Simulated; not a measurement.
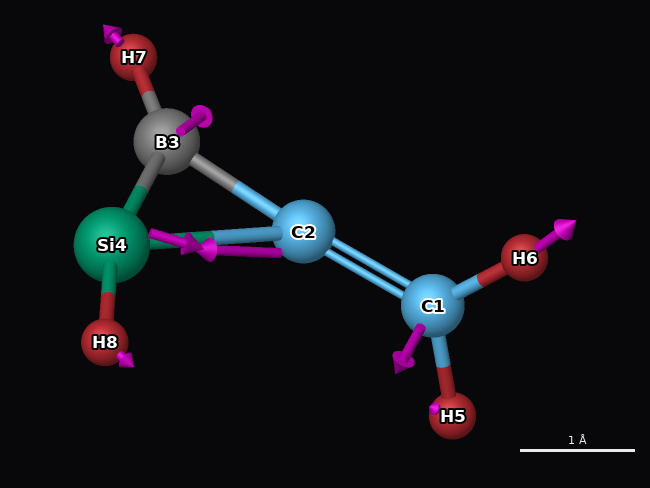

Arrows show the forces on the atoms, 0.6 Å of arrow for 1 eV/Å; forces under a tenth of the largest aren't drawn. State: charge +1, singlet. Level of theory: RHF-CCSD(T) (frozen core)/def2-TZVPP.

### On which atom is the force largest, and how large is it?

On C2: 1.58 eV/Å.

### Which bond do the forces act along most?

C2–Si4, now 2.095 Å: the forces pull its atoms together, so a first step downhill shortens it.

List the force components in the frame of the picture (x right, y up, z towards the viewer), in eV/Å.

```tsv
atom	Fx	Fy	Fz
C1	−0.38	−0.70	−0.52
C2	−1.27	0.06	0.94
B3	0.45	0.33	−0.81
Si4	0.79	−0.24	−0.22
H5	−0.12	0.05	0.10
H6	0.56	0.41	0.56
H7	−0.26	0.28	−0.18
H8	0.21	−0.18	0.13
```

The CCSD(T)/def2-TZVPP run behind this (8 atoms in its input) needed 1.8 min (wall time) on 4 threads (processor not recorded). The program was a development build.
